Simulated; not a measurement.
# Calculations on HfH2OCl3F

**1. Relaxation**

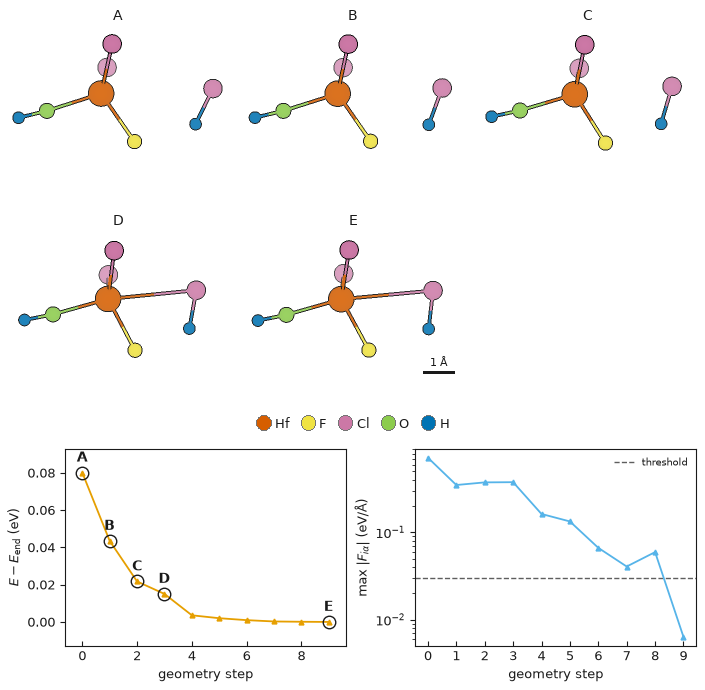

Frames of a relaxation of HfH2OCl3F, marked on the history of the run. Style: ball-and-stick. Shown at a tilt.

The run was meant to prepare an end point of a later path (reaction) calculation, from a guessed geometry; whether the relaxed structure still is that end point isn't judged here.

The calculation used RKS PBE-D4/def2-SVP. (no spin polarisation; force threshold 0.03 eV/Å; at most 50 steps)

Question: Describe the path.

Answer: The atom that moves furthest after the best rigid fit is a Cl atom (0.51 Å). By element the largest moves are Cl 0.51 Å, Hf 0.17 Å, H 0.16 Å, O 0.16 Å, F 0.12 Å. Among the contacts that change: Cl–Hf 3.717 → 3.062 Å, H–Hf 3.289 → 3.059 Å, Cl–H 1.339 → 1.307 Å, F–Hf 1.961 → 1.944 Å. New bonds form, among them: Cl–Hf (3.72 → 3.06 Å). Bond angles that change, for instance: F–Hf–O 105.9° → 101.4°, Cl–Hf–O 106.6° → 102.9°, F–Hf–Cl 112.3° → 115.8°. Over 9 geometry steps the energy falls by 0.080 eV. Largest force component: 0.72 eV/Å at the start, 0.0064 eV/Å at the end. Cost: 21 s on 4 threads of Arm Neoverse V2, on a shared host, peak memory 0.19 GiB. From step 0 to 1: a Cl atom moves most (0.19 Å), energy −0.037 eV. From step 1 to 2: a Cl atom moves most (0.18 Å), energy −0.022 eV. From step 2 to 3: a Cl atom moves most (0.20 Å), energy −0.007 eV. From step 3 to 9: an H atom moves most (0.14 Å), energy −0.015 eV.

```csv
step,"E − E(0), eV","largest force component, eV/Å"
0,0.0000,0.7181
1,-0.0366,0.3494
2,-0.0584,0.3745
3,-0.0651,0.3765
4,-0.0766,0.1628
5,-0.0781,0.1336
6,-0.0792,0.0666
7,-0.0799,0.0407
8,-0.0800,0.0595
9,-0.0801,0.0064
```

**2. Relaxation**

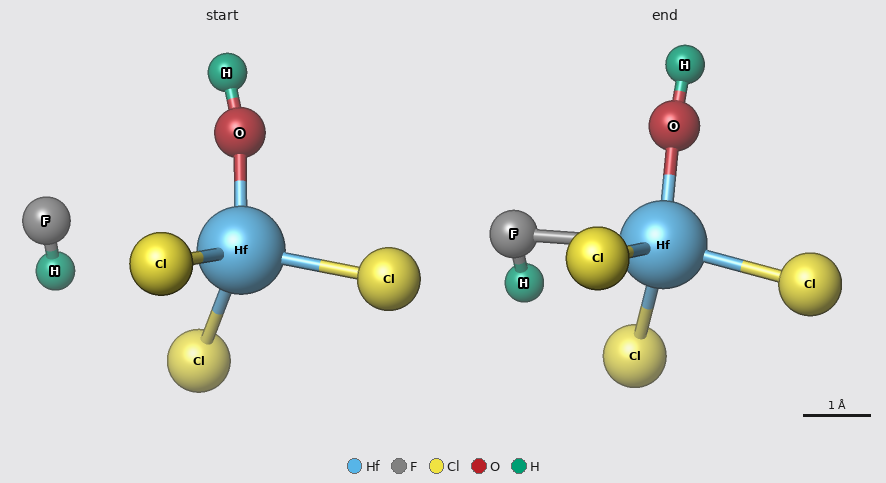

The structure of HfH2OCl3F before (left) and after (right) a relaxation, at one scale.

A ball-and-stick model, seen at a tilt.

The run was meant to prepare an end point of a later path (reaction) calculation, from a guessed geometry; whether the relaxed structure still is that end point isn't judged here.

The calculation used an electronic-structure code, RKS PBE-D4/def2-SVP. Set-up: no spin polarisation; force threshold 0.03 eV/Å; at most 50 steps.

Q: Summarise the run.

A: The atom that moves furthest after the best rigid fit is the F atom (0.47 Å). Largest moves by element: F 0.47 Å, H 0.45 Å, Cl 0.38 Å, Hf 0.34 Å, O 0.17 Å. Some distances before and after: F–Hf 3.172 → 2.400 Å, H–Hf 3.254 → 2.590 Å, Cl–H 2.565 → 2.033 Å, F–H 0.933 → 0.974 Å. New bonds form, among them: F–Hf (3.17 → 2.40 Å). Among the angles between lasting bonds that change: Cl–Hf–Cl 106.5° → 97.4°, Cl–Hf–Cl 113.5° → 120.2°, Hf–O–H 168.5° → 173.2°. The energy falls by 0.298 eV in 8 accepted moves (9 points after the start). The largest force component goes from 0.98 to 0.022 eV/Å. The line search rejected the trial step at point 6 of the run, counted from 0. The run took 20 s on 4 threads of Arm Neoverse V2, with other jobs on the host, peak memory 0.18 GiB.

Limits of the set-up: the start holds two separate molecules, 2.6 Å apart at their closest, whose relative position is a soft coordinate.

**3. Path**

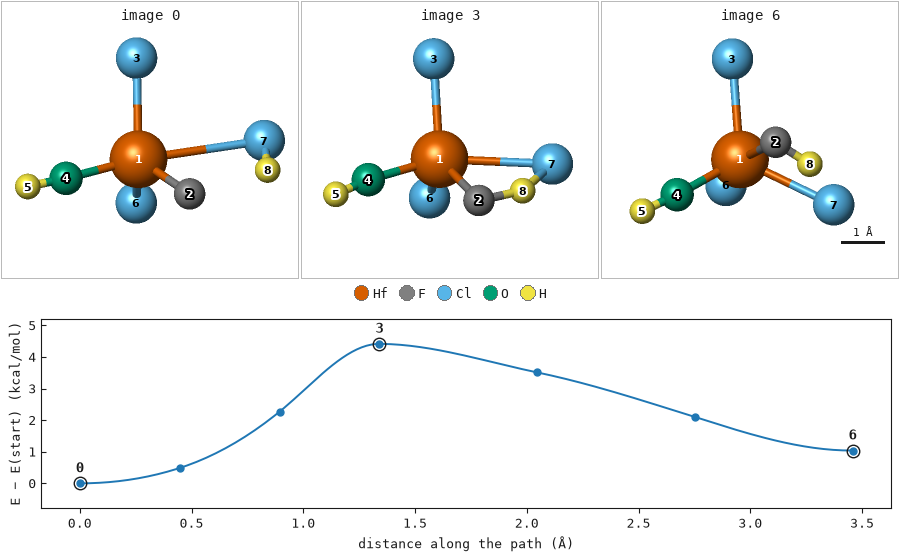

A nudged-elastic-band calculation for HfH2OCl3F. Images are numbered from 0 (start) to 6 (end). The picture is a ball-and-stick view, seen at a tilt.

These are results of RKS PBE-D4/def2-SVP, not measurements. Set-up: 5 movable images; climbing image; force threshold 0.05 eV/Å; iteration limit 60; starting path through a guess of the saddle point.

Q: What happens along the path, and what is the barrier?

A: Forward barrier 4.42 kcal/mol, backward barrier 3.38 kcal/mol, with image 3 at the top; the reaction energy is +1.04 kcal/mol. A hydrogen atom shifts from one atom to another. Breaking: Cl7–H8 (1.31 → 1.56 at the top → 2.03 Å). Forming: F2–H8 (2.11 → 1.17 at the top → 0.97 Å). The band converged in 17 iterations. The largest component of the band force went from 8.6 to 0.042 eV/Å. The climbing image converged on the top of the path. Its vibrational analysis gives one imaginary mode (176i cm⁻¹), as a transition state must have.

The run took 2.6 min on 4 threads of Arm Neoverse V2, on a shared host, peak memory 0.19 GiB.
